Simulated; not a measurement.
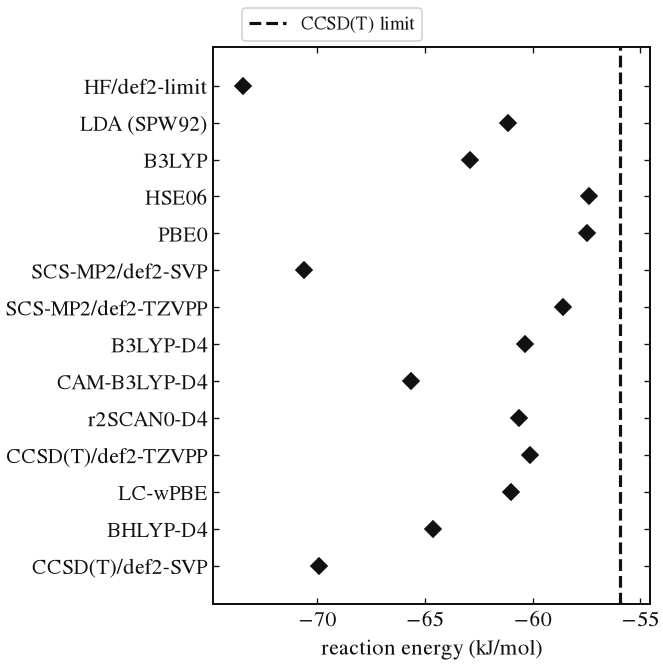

Electronic reaction energy of BBrClF (FB(Cl)Br) + H₂O (O) → BHOBrF (OB(F)Br) + HCl (Cl) (SMILES in brackets) at several levels (functionals in def2-TZVPP unless a basis is named), isolated molecules at PBE0-D4 triple-zeta geometries, minima by their frequencies, no zero-point or thermal terms. The line is frozen-core CCSD(T) at the basis limit (MP2 extrapolated from triple and quadruple zeta, plus CCSD(T) less MP2 in a smaller set). No dispersion term is added to B3LYP, HSE06, PBE0 and LC-wPBE. The distance of SCS-MP2/def2-SVP, SCS-MP2/def2-TZVPP, CCSD(T)/def2-TZVPP and CCSD(T)/def2-SVP to the limit includes basis error. The limit lies 4.2 kJ/mol from CCSD(T)/def2-TZVPP, so the line itself is uncertain by a part of that.

> Which level comes closest to the line (CCSD(T) limit), and which misses most?

Closest HSE06 (−57.4 kJ/mol), against −55.9 kJ/mol; farthest HF/def2-limit (−73.4 kJ/mol).

> What range do the values span, the line included?

From −73.4 kJ/mol (HF/def2-limit) to −55.9 kJ/mol (CCSD(T) limit).

Caveats: no scalar relativity up to krypton; outer-core shells are correlated without core-valence functions, which makes the correlated values less sure.
